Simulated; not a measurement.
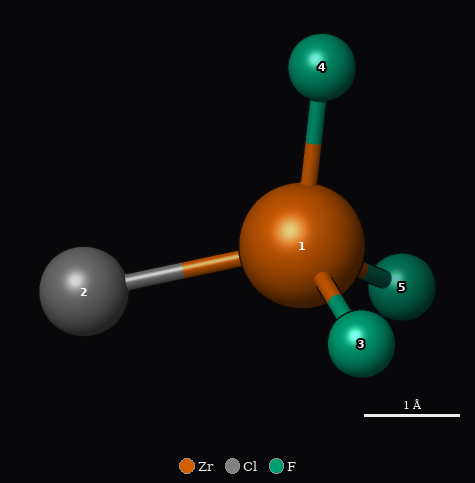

Fig. 1: The input geometry (ball-and-stick view, seen at a tilt; atoms are numbered from 1 in the order of the input). Sticks mark near contacts.

# Run report: ZrClF3, molecular dynamics (part 1 of 4)

The run: molecular dynamics of ZrClF3. Method and program: RKS BLYP/def2-mTZVP.

It belongs to a series of runs on one base structure; here: dynamics from the start. Figures and captions count atoms from 1; the log counts them from 0 in places.

The program's output
```
Engine: dft, aarch64-unknown-linux-gnu
Functional definition: BLYP
  parameter beta = 0.0042
  parameter a = 0.04918
  parameter b = 0.132
  parameter c = 0.2533
  parameter d = 0.349
  exchange = b88_x(beta = beta)
  correlation = lyp_c(a = a, b = b, c = c, d = d)
979 factors; their error is unknown
mean field evaluation 1: about -21957.0652 eV, gradient 7.6e1 eV
mean field evaluation 2: about -21804.0984 eV, gradient 3.2e2 eV
mean field evaluation 4: about -21965.1784 eV, gradient 1.2e1 eV
mean field evaluation 8: about -21965.4671 eV, gradient 1.6e-1 eV
mean field evaluation 16: about -21965.4582 eV, gradient 3.5e-5 eV
mean field -21965.45817426 eV, -807.2156991816 hartree, gradient 3.5e-5 eV, S^2 0.000000; 0 other end points of the search recorded, 0 dependent functions left out
the calculation of the forces begins
reference -21965.45855967 eV, -807.2157133453 hartree; 28, 28 occupied and 84, 84 virtual orbitals, 979 factors
md step     0: t =     0.00 fs  T =   200.0 K  F+E_penalty+E_count = -21965.45817426 eV  E_kin = 0.077556 eV  conserved = -21965.38061826 eV  (30 SCF iters)
these checks for a lower state are left out or cut short: starts, cluster_reference, orbital_swaps, neighbouring_geometries, increment
979 factors; their error is unknown
mean field -21965.45764137 eV, -807.2156795985 hartree, gradient 4.3e-5 eV, S^2 0.000000; 0 other end points of the search recorded, 0 dependent functions left out
the calculation of the forces begins
reference -21965.45802690 eV, -807.2156937664 hartree; 28, 28 occupied and 84, 84 virtual orbitals, 979 factors
md step     1: t =     1.00 fs  T =   198.6 K  F+E_penalty+E_count = -21965.45764137 eV  E_kin = 0.077026 eV  conserved = -21965.38061580 eV  (29 SCF iters)
[... from here on the SCF iterations and repeated set-up lines of each step are left out, up to the last step ...]
md step     2: t =     2.00 fs  T =   194.8 K  F+E_penalty+E_count = -21965.45615854 eV  E_kin = 0.075540 eV  conserved = -21965.38061830 eV  (29 SCF iters)
md step     3: t =     3.00 fs  T =   188.7 K  F+E_penalty+E_count = -21965.45381165 eV  E_kin = 0.073193 eV  conserved = -21965.38061904 eV  (29 SCF iters)
md step     4: t =     4.00 fs  T =   180.8 K  F+E_penalty+E_count = -21965.45072989 eV  E_kin = 0.070111 eV  conserved = -21965.38061840 eV  (30 SCF iters)
md step     5: t =     5.00 fs  T =   171.4 K  F+E_penalty+E_count = -21965.44707740 eV  E_kin = 0.066459 eV  conserved = -21965.38061809 eV  (29 SCF iters)
md step     6: t =     6.00 fs  T =   161.0 K  F+E_penalty+E_count = -21965.44304439 eV  E_kin = 0.062426 eV  conserved = -21965.38061883 eV  (30 SCF iters)
md step     7: t =     7.00 fs  T =   150.1 K  F+E_penalty+E_count = -21965.43883508 eV  E_kin = 0.058217 eV  conserved = -21965.38061832 eV  (29 SCF iters)
md step     8: t =     8.00 fs  T =   139.4 K  F+E_penalty+E_count = -21965.43465794 eV  E_kin = 0.054040 eV  conserved = -21965.38061822 eV  (30 SCF iters)
md step     9: t =     9.00 fs  T =   129.2 K  F+E_penalty+E_count = -21965.43071455 eV  E_kin = 0.050096 eV  conserved = -21965.38061872 eV  (29 SCF iters)
md step    10: t =    10.00 fs  T =   120.1 K  F+E_penalty+E_count = -21965.42718907 eV  E_kin = 0.046571 eV  conserved = -21965.38061840 eV  (30 SCF iters)
md step    11: t =    11.00 fs  T =   112.5 K  F+E_penalty+E_count = -21965.42423961 eV  E_kin = 0.043621 eV  conserved = -21965.38061834 eV  (29 SCF iters)
md step    12: t =    12.00 fs  T =   106.7 K  F+E_penalty+E_count = -21965.42199040 eV  E_kin = 0.041372 eV  conserved = -21965.38061853 eV  (26 SCF iters)
md step    13: t =    13.00 fs  T =   102.9 K  F+E_penalty+E_count = -21965.42052578 eV  E_kin = 0.039907 eV  conserved = -21965.38061840 eV  (27 SCF iters)
md step    14: t =    14.00 fs  T =   101.3 K  F+E_penalty+E_count = -21965.41988666 eV  E_kin = 0.039268 eV  conserved = -21965.38061839 eV  (26 SCF iters)
md step    15: t =    15.00 fs  T =   101.7 K  F+E_penalty+E_count = -21965.42006877 eV  E_kin = 0.039450 eV  conserved = -21965.38061838 eV  (27 SCF iters)
md step    16: t =    16.00 fs  T =   104.2 K  F+E_penalty+E_count = -21965.42102264 eV  E_kin = 0.040404 eV  conserved = -21965.38061851 eV  (30 SCF iters)
md step    17: t =    17.00 fs  T =   108.4 K  F+E_penalty+E_count = -21965.42265707 eV  E_kin = 0.042039 eV  conserved = -21965.38061854 eV  (30 SCF iters)
md step    18: t =    18.00 fs  T =   114.0 K  F+E_penalty+E_count = -21965.42484331 eV  E_kin = 0.044225 eV  conserved = -21965.38061820 eV  (30 SCF iters)
md step    19: t =    19.00 fs  T =   120.7 K  F+E_penalty+E_count = -21965.42742129 eV  E_kin = 0.046803 eV  conserved = -21965.38061854 eV  (30 SCF iters)
md step    20: t =    20.00 fs  T =   127.9 K  F+E_penalty+E_count = -21965.43020792 eV  E_kin = 0.049589 eV  conserved = -21965.38061862 eV  (31 SCF iters)
md step    21: t =    21.00 fs  T =   135.1 K  F+E_penalty+E_count = -21965.43300609 eV  E_kin = 0.052388 eV  conserved = -21965.38061803 eV  (30 SCF iters)
md step    22: t =    22.00 fs  T =   141.8 K  F+E_penalty+E_count = -21965.43561442 eV  E_kin = 0.054996 eV  conserved = -21965.38061866 eV  (30 SCF iters)
md step    23: t =    23.00 fs  T =   147.6 K  F+E_penalty+E_count = -21965.43783758 eV  E_kin = 0.057219 eV  conserved = -21965.38061875 eV  (29 SCF iters)
md step    24: t =    24.00 fs  T =   151.8 K  F+E_penalty+E_count = -21965.43949721 eV  E_kin = 0.058879 eV  conserved = -21965.38061811 eV  (30 SCF iters)
md step    25: t =    25.00 fs  T =   154.3 K  F+E_penalty+E_count = -21965.44044088 eV  E_kin = 0.059822 eV  conserved = -21965.38061876 eV  (29 SCF iters)
md step    26: t =    26.00 fs  T =   154.6 K  F+E_penalty+E_count = -21965.44055207 eV  E_kin = 0.059933 eV  conserved = -21965.38061888 eV  (29 SCF iters)
md step    27: t =    27.00 fs  T =   152.5 K  F+E_penalty+E_count = -21965.43975727 eV  E_kin = 0.059139 eV  conserved = -21965.38061807 eV  (29 SCF iters)
md step    28: t =    28.00 fs  T =   148.1 K  F+E_penalty+E_count = -21965.43803185 eV  E_kin = 0.057413 eV  conserved = -21965.38061877 eV  (29 SCF iters)
md step    29: t =    29.00 fs  T =   141.3 K  F+E_penalty+E_count = -21965.43540344 eV  E_kin = 0.054785 eV  conserved = -21965.38061890 eV  (29 SCF iters)
md step    30: t =    30.00 fs  T =   132.4 K  F+E_penalty+E_count = -21965.43195253 eV  E_kin = 0.051334 eV  conserved = -21965.38061813 eV  (29 SCF iters)
md step    31: t =    31.00 fs  T =   121.7 K  F+E_penalty+E_count = -21965.42781005 eV  E_kin = 0.047191 eV  conserved = -21965.38061879 eV  (29 SCF iters)
md step    32: t =    32.00 fs  T =   109.7 K  F+E_penalty+E_count = -21965.42315145 eV  E_kin = 0.042533 eV  conserved = -21965.38061886 eV  (30 SCF iters)
md step    33: t =    33.00 fs  T =    96.9 K  F+E_penalty+E_count = -21965.41818791 eV  E_kin = 0.037570 eV  conserved = -21965.38061823 eV  (29 SCF iters)
md step    34: t =    34.00 fs  T =    83.9 K  F+E_penalty+E_count = -21965.41315433 eV  E_kin = 0.032536 eV  conserved = -21965.38061864 eV  (29 SCF iters)
md step    35: t =    35.00 fs  T =    71.4 K  F+E_penalty+E_count = -21965.40829551 eV  E_kin = 0.027677 eV  conserved = -21965.38061871 eV  (31 SCF iters)
md step    36: t =    36.00 fs  T =    59.9 K  F+E_penalty+E_count = -21965.40385005 eV  E_kin = 0.023232 eV  conserved = -21965.38061830 eV  (31 SCF iters)
md step    37: t =    37.00 fs  T =    50.1 K  F+E_penalty+E_count = -21965.40003505 eV  E_kin = 0.019416 eV  conserved = -21965.38061860 eV  (30 SCF iters)
md step    38: t =    38.00 fs  T =    42.3 K  F+E_penalty+E_count = -21965.39703077 eV  E_kin = 0.016412 eV  conserved = -21965.38061865 eV  (25 SCF iters)
md step    39: t =    39.00 fs  T =    37.0 K  F+E_penalty+E_count = -21965.39496791 eV  E_kin = 0.014349 eV  conserved = -21965.38061851 eV  (25 SCF iters)
md step    40: t =    40.00 fs  T =    34.3 K  F+E_penalty+E_count = -21965.39391850 eV  E_kin = 0.013300 eV  conserved = -21965.38061857 eV  (25 SCF iters)
md step    41: t =    41.00 fs  T =    34.2 K  F+E_penalty+E_count = -21965.39389010 eV  E_kin = 0.013272 eV  conserved = -21965.38061856 eV  (26 SCF iters)
md step    42: t =    42.00 fs  T =    36.6 K  F+E_penalty+E_count = -21965.39482539 eV  E_kin = 0.014207 eV  conserved = -21965.38061869 eV  (31 SCF iters)
md step    43: t =    43.00 fs  T =    41.2 K  F+E_penalty+E_count = -21965.39660665 eV  E_kin = 0.015988 eV  conserved = -21965.38061845 eV  (30 SCF iters)
md step    44: t =    44.00 fs  T =    47.6 K  F+E_penalty+E_count = -21965.39906402 eV  E_kin = 0.018446 eV  conserved = -21965.38061849 eV  (30 SCF iters)
md step    45: t =    45.00 fs  T =    55.1 K  F+E_penalty+E_count = -21965.40198745 eV  E_kin = 0.021369 eV  conserved = -21965.38061888 eV  (29 SCF iters)
md step    46: t =    46.00 fs  T =    63.2 K  F+E_penalty+E_count = -21965.40514256 eV  E_kin = 0.024524 eV  conserved = -21965.38061848 eV  (29 SCF iters)
md step    47: t =    47.00 fs  T =    71.3 K  F+E_penalty+E_count = -21965.40828563 eV  E_kin = 0.027667 eV  conserved = -21965.38061839 eV  (29 SCF iters)
md step    48: t =    48.00 fs  T =    78.8 K  F+E_penalty+E_count = -21965.41118063 eV  E_kin = 0.030562 eV  conserved = -21965.38061904 eV  (30 SCF iters)
md step    49: t =    49.00 fs  T =    85.1 K  F+E_penalty+E_count = -21965.41361394 eV  E_kin = 0.032996 eV  conserved = -21965.38061842 eV  (29 SCF iters)
md step    50: t =    50.00 fs  T =    89.7 K  F+E_penalty+E_count = -21965.41540733 eV  E_kin = 0.034789 eV  conserved = -21965.38061832 eV  (29 SCF iters)
md step    51: t =    51.00 fs  T =    92.3 K  F+E_penalty+E_count = -21965.41642789 eV  E_kin = 0.035809 eV  conserved = -21965.38061906 eV  (30 SCF iters)
md step    52: t =    52.00 fs  T =    92.8 K  F+E_penalty+E_count = -21965.41659480 eV  E_kin = 0.035976 eV  conserved = -21965.38061836 eV  (29 SCF iters)
md step    53: t =    53.00 fs  T =    90.9 K  F+E_penalty+E_count = -21965.41588227 eV  E_kin = 0.035264 eV  conserved = -21965.38061828 eV  (29 SCF iters)
md step    54: t =    54.00 fs  T =    86.9 K  F+E_penalty+E_count = -21965.41431931 eV  E_kin = 0.033700 eV  conserved = -21965.38061906 eV  (29 SCF iters)
md step    55: t =    55.00 fs  T =    80.9 K  F+E_penalty+E_count = -21965.41198615 eV  E_kin = 0.031368 eV  conserved = -21965.38061838 eV  (30 SCF iters)
md step    56: t =    56.00 fs  T =    73.2 K  F+E_penalty+E_count = -21965.40900808 eV  E_kin = 0.028390 eV  conserved = -21965.38061833 eV  (29 SCF iters)
md step    57: t =    57.00 fs  T =    64.3 K  F+E_penalty+E_count = -21965.40554690 eV  E_kin = 0.024928 eV  conserved = -21965.38061895 eV  (29 SCF iters)
md step    58: t =    58.00 fs  T =    54.6 K  F+E_penalty+E_count = -21965.40179117 eV  E_kin = 0.021173 eV  conserved = -21965.38061836 eV  (30 SCF iters)
md step    59: t =    59.00 fs  T =    44.7 K  F+E_penalty+E_count = -21965.39794480 eV  E_kin = 0.017327 eV  conserved = -21965.38061822 eV  (30 SCF iters)
md step    60: t =    60.00 fs  T =    35.1 K  F+E_penalty+E_count = -21965.39421628 eV  E_kin = 0.013598 eV  conserved = -21965.38061872 eV  (30 SCF iters)
md step    61: t =    61.00 fs  T =    26.3 K  F+E_penalty+E_count = -21965.39080672 eV  E_kin = 0.010188 eV  conserved = -21965.38061831 eV  (29 SCF iters)
md step    62: t =    62.00 fs  T =    18.8 K  F+E_penalty+E_count = -21965.38790003 eV  E_kin = 0.007282 eV  conserved = -21965.38061829 eV  (31 SCF iters)
md step    63: t =    63.00 fs  T =    13.0 K  F+E_penalty+E_count = -21965.38565345 eV  E_kin = 0.005035 eV  conserved = -21965.38061861 eV  (24 SCF iters)
md step    64: t =    64.00 fs  T =     9.2 K  F+E_penalty+E_count = -21965.38418963 eV  E_kin = 0.003571 eV  conserved = -21965.38061846 eV  (31 SCF iters)
md step    65: t =    65.00 fs  T =     7.7 K  F+E_penalty+E_count = -21965.38359126 eV  E_kin = 0.002973 eV  conserved = -21965.38061844 eV  (23 SCF iters)
md step    66: t =    66.00 fs  T =     8.5 K  F+E_penalty+E_count = -21965.38389723 eV  E_kin = 0.003279 eV  conserved = -21965.38061851 eV  (23 SCF iters)
md step    67: t =    67.00 fs  T =    11.6 K  F+E_penalty+E_count = -21965.38510074 eV  E_kin = 0.004482 eV  conserved = -21965.38061857 eV  (23 SCF iters)
md step    68: t =    68.00 fs  T =    16.8 K  F+E_penalty+E_count = -21965.38715064 eV  E_kin = 0.006532 eV  conserved = -21965.38061861 eV  (23 SCF iters)
md step    69: t =    69.00 fs  T =    24.1 K  F+E_penalty+E_count = -21965.38995409 eV  E_kin = 0.009336 eV  conserved = -21965.38061847 eV  (30 SCF iters)
md step    70: t =    70.00 fs  T =    32.9 K  F+E_penalty+E_count = -21965.39338085 eV  E_kin = 0.012762 eV  conserved = -21965.38061871 eV  (30 SCF iters)
md step    71: t =    71.00 fs  T =    42.9 K  F+E_penalty+E_count = -21965.39727057 eV  E_kin = 0.016652 eV  conserved = -21965.38061878 eV  (31 SCF iters)
md step    72: t =    72.00 fs  T =    53.7 K  F+E_penalty+E_count = -21965.40144035 eV  E_kin = 0.020822 eV  conserved = -21965.38061827 eV  (30 SCF iters)
md step    73: t =    73.00 fs  T =    64.7 K  F+E_penalty+E_count = -21965.40569368 eV  E_kin = 0.025075 eV  conserved = -21965.38061883 eV  (29 SCF iters)
md step    74: t =    74.00 fs  T =    75.3 K  F+E_penalty+E_count = -21965.40983008 eV  E_kin = 0.029211 eV  conserved = -21965.38061893 eV  (29 SCF iters)
md step    75: t =    75.00 fs  T =    85.2 K  F+E_penalty+E_count = -21965.41365567 eV  E_kin = 0.033037 eV  conserved = -21965.38061824 eV  (30 SCF iters)
md step    76: t =    76.00 fs  T =    93.8 K  F+E_penalty+E_count = -21965.41699265 eV  E_kin = 0.036374 eV  conserved = -21965.38061883 eV  (29 SCF iters)
md step    77: t =    77.00 fs  T =   100.8 K  F+E_penalty+E_count = -21965.41968921 eV  E_kin = 0.039070 eV  conserved = -21965.38061905 eV  (29 SCF iters)
md step    78: t =    78.00 fs  T =   105.8 K  F+E_penalty+E_count = -21965.42162766 eV  E_kin = 0.041009 eV  conserved = -21965.38061826 eV  (30 SCF iters)
md step    79: t =    79.00 fs  T =   108.6 K  F+E_penalty+E_count = -21965.42273216 eV  E_kin = 0.042113 eV  conserved = -21965.38061892 eV  (29 SCF iters)
md step    80: t =    80.00 fs  T =   109.2 K  F+E_penalty+E_count = -21965.42297387 eV  E_kin = 0.042355 eV  conserved = -21965.38061906 eV  (30 SCF iters)
md step    81: t =    81.00 fs  T =   107.7 K  F+E_penalty+E_count = -21965.42237405 eV  E_kin = 0.041756 eV  conserved = -21965.38061828 eV  (30 SCF iters)
md step    82: t =    82.00 fs  T =   104.1 K  F+E_penalty+E_count = -21965.42100463 eV  E_kin = 0.040386 eV  conserved = -21965.38061894 eV  (30 SCF iters)
md step    83: t =    83.00 fs  T =    98.9 K  F+E_penalty+E_count = -21965.41898569 eV  E_kin = 0.038367 eV  conserved = -21965.38061907 eV  (29 SCF iters)
md step    84: t =    84.00 fs  T =    92.5 K  F+E_penalty+E_count = -21965.41647981 eV  E_kin = 0.035861 eV  conserved = -21965.38061835 eV  (30 SCF iters)
md step    85: t =    85.00 fs  T =    85.3 K  F+E_penalty+E_count = -21965.41368387 eV  E_kin = 0.033065 eV  conserved = -21965.38061880 eV  (30 SCF iters)
md step    86: t =    86.00 fs  T =    77.9 K  F+E_penalty+E_count = -21965.41081762 eV  E_kin = 0.030199 eV  conserved = -21965.38061891 eV  (31 SCF iters)
md step    87: t =    87.00 fs  T =    70.9 K  F+E_penalty+E_count = -21965.40810993 eV  E_kin = 0.027491 eV  conserved = -21965.38061843 eV  (29 SCF iters)
md step    88: t =    88.00 fs  T =    64.9 K  F+E_penalty+E_count = -21965.40578469 eV  E_kin = 0.025166 eV  conserved = -21965.38061881 eV  (31 SCF iters)
md step    89: t =    89.00 fs  T =    60.4 K  F+E_penalty+E_count = -21965.40404520 eV  E_kin = 0.023426 eV  conserved = -21965.38061884 eV  (30 SCF iters)
md step    90: t =    90.00 fs  T =    57.9 K  F+E_penalty+E_count = -21965.40306033 eV  E_kin = 0.022442 eV  conserved = -21965.38061861 eV  (30 SCF iters)
md step    91: t =    91.00 fs  T =    57.6 K  F+E_penalty+E_count = -21965.40295234 eV  E_kin = 0.022334 eV  conserved = -21965.38061874 eV  (26 SCF iters)
md step    92: t =    92.00 fs  T =    59.7 K  F+E_penalty+E_count = -21965.40378742 eV  E_kin = 0.023169 eV  conserved = -21965.38061877 eV  (26 SCF iters)
md step    93: t =    93.00 fs  T =    64.3 K  F+E_penalty+E_count = -21965.40557062 eV  E_kin = 0.024952 eV  conserved = -21965.38061881 eV  (26 SCF iters)
md step    94: t =    94.00 fs  T =    71.2 K  F+E_penalty+E_count = -21965.40824533 eV  E_kin = 0.027627 eV  conserved = -21965.38061866 eV  (30 SCF iters)
md step    95: t =    95.00 fs  T =    80.1 K  F+E_penalty+E_count = -21965.41169639 eV  E_kin = 0.031078 eV  conserved = -21965.38061864 eV  (29 SCF iters)
md step    96: t =    96.00 fs  T =    90.6 K  F+E_penalty+E_count = -21965.41575819 eV  E_kin = 0.035139 eV  conserved = -21965.38061894 eV  (29 SCF iters)
md step    97: t =    97.00 fs  T =   102.1 K  F+E_penalty+E_count = -21965.42022648 eV  E_kin = 0.039608 eV  conserved = -21965.38061868 eV  (30 SCF iters)
md step    98: t =    98.00 fs  T =   114.1 K  F+E_penalty+E_count = -21965.42487121 eV  E_kin = 0.044253 eV  conserved = -21965.38061863 eV  (29 SCF iters)
md step    99: t =    99.00 fs  T =   125.9 K  F+E_penalty+E_count = -21965.42945309 eV  E_kin = 0.048834 eV  conserved = -21965.38061920 eV  (29 SCF iters)
these checks for a lower state are left out or cut short: starts, cluster_reference, orbital_swaps, neighbouring_geometries, increment
979 factors; their error is unknown
mean field -21965.43373859 eV, -807.2148011875 hartree, gradient 4.6e-5 eV, S^2 0.000000; 0 other end points of the search recorded, 0 dependent functions left out
the calculation of the forces begins
reference -21965.43412318 eV, -807.2148153208 hartree; 28, 28 occupied and 84, 84 virtual orbitals, 979 factors
979 factors; their error is unknown
mean field evaluation 608: about -21965.3095 eV, gradient 9.1e0 eV
mean field -21965.43373859 eV, -807.2148011875 hartree, gradient 4.6e-5 eV, S^2 0.000000; 1 other end points of the search recorded, 0 dependent functions left out
the calculation of the forces begins
reference -21965.43412318 eV, -807.2148153208 hartree; 28, 28 occupied and 84, 84 virtual orbitals, 979 factors
md step   100: t =   100.00 fs  T =   137.0 K  F+E_penalty+E_count = -21965.43373859 eV  E_kin = 0.053120 eV  conserved = -21965.38061859 eV  (30 SCF iters)
```

Run time: the BLYP/def2-mTZVP dynamics run behind this (5 atoms in its input) needed 3.8 min (wall time) on 2 threads of Arm Neoverse V1, with a peak memory of 0.15 GiB. Command: `dft run input.yaml --threads 2 --pin off --max-ram 3072MiB --backend cpu --events-out ev --progress --plain --runs-dir out`. The host was shared, so the time is rough. The program was a development build.
